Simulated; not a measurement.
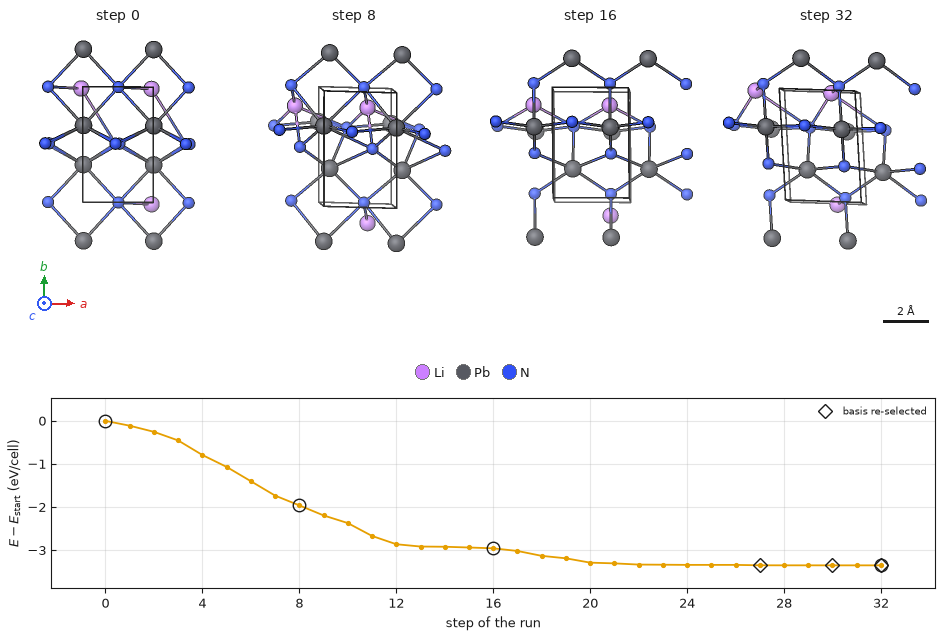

Frames of a relaxation of crystalline LiPb₂N₃ (built on the YB2Ru3-191 type type), marked on the history of the run. A ball-and-stick model of the cell of the calculation, reduced to other axes, seen along the c axis. Lengths and directions refer to the drawn axes.

Case: shaken.

All numbers below come from DFT, PBEsol, plane waves, PAW. Set-up: plane-wave cutoff 420 eV; k-point mesh 6 × 6 × 6; occupations fermi dirac; smearing width 0.05 eV; no spin polarisation; cell and atoms relaxed; force threshold 0.01 eV/Å; at most 120 steps.

What happens along the run?

Answer. Over 29 accepted moves (32 points after the start) the energy falls by 3.350 eV per cell of the calculation. Largest force component: 0.72 eV/Å at the start, 0.0028 eV/Å at the end. Pressure: 2.20 GPa at the start and 0.00 GPa at the end. At 3 points the geometry stayed and the basis and grid were re-selected for the new cell (energy shift of 9.1 meV per cell of the calculation at most each time). The largest move relative to the cell is that of an N atom, 1.30 Å roughly along [2 −1 1]. Largest moves by element: N 1.30 Å, Li 1.22 Å, Pb 0.91 Å. Cell: a 3.144 → 3.389 Å (+7.8 %), b 5.923 → 5.716 Å (−3.5 %), c 5.956 → 5.532 Å (−7.1 %), α 60.6° → 59.6°, β 89.0° → 93.6°, γ 89.8° → 95.1°. Volume −4.7 %. Some distances before and after: N–Pb 2.278 → 4.177 Å, N–Pb 2.315 → 3.894 Å, N–Pb 2.451 → 4.002 Å, Li–N 3.456 → 2.039 Å. New bonds form, among them: Li–N (3.28 → 2.11 Å), Li–N (3.46 → 2.04 Å). Bonds break, among them: N–Pb (2.28 → 4.18 Å), N–Pb (2.32 → 3.89 Å), N–Pb (2.45 → 4.00 Å). Bond angles that change, for instance: Pb–N–Pb 178.8° → 108.0°, Pb–N–Pb 174.0° → 109.1°, Pb–N–Pb 177.5° → 116.1°. The space group stays P1 (No. 1). From step 0 to 8: the Li atom moves most (1.32 Å), volume +0.7 %, energy −1.960 eV per cell of the calculation. From step 8 to 16: a Pb atom moves most (0.94 Å), volume −3.7 %, energy −0.995 eV per cell of the calculation. From step 16 to 32: the Li atom moves most (0.74 Å), volume −1.7 %, energy −0.395 eV per cell of the calculation.

Time and hardware: the PBEsol relaxation behind this (6 atoms in its input) took 14 min of wall time on 2 threads of AMD EPYC 7R43 (Zen 3), with a peak memory of 0.6 GiB. Launch command: `dft run input.yaml --threads 2 --pin off --max-ram 2211MiB --backend cpu --events-out ev --progress --plain --runs-dir out`. The host was shared, so the time is rough. The program was a development build.
